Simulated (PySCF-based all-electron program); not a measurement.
```xyz
7
charge 0, multiplicity 1
Os    0.0000    0.0000    0.0000
C     0.0000    0.0000    1.6290
H     0.9336    0.0000    2.2011
H    -0.9336    0.0000    2.2011
O     1.6169    0.0000   -0.5410
O    -0.8084    1.4003   -0.5410
O    -0.8084   -1.4003   -0.5410
```

Geometry: a fixed input geometry, not necessarily a minimum.

Work out the structure from the coordinates.

It has 7 atoms: 1 carbon, 2 hydrogen, 3 oxygen and 1 osmium (CH₂O₃Os). Coordination: 1 Os tetrahedral; 1 C trigonal planar.

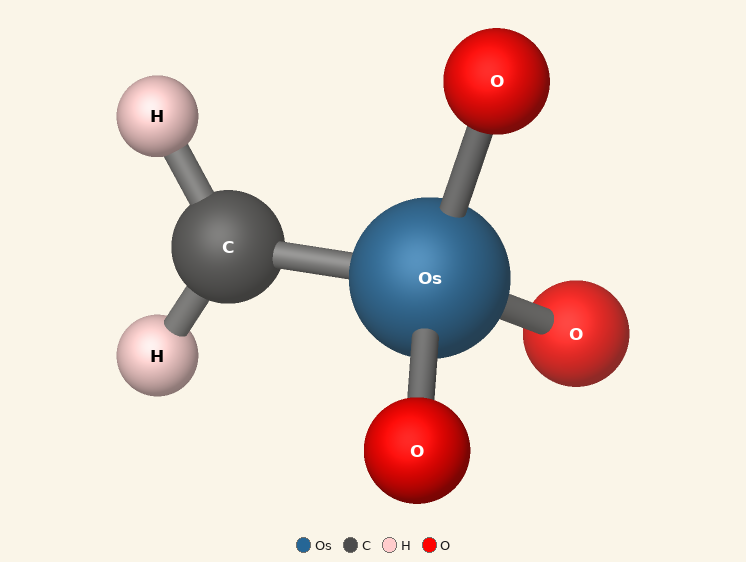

Source: calculation with PySCF-based all-electron program.
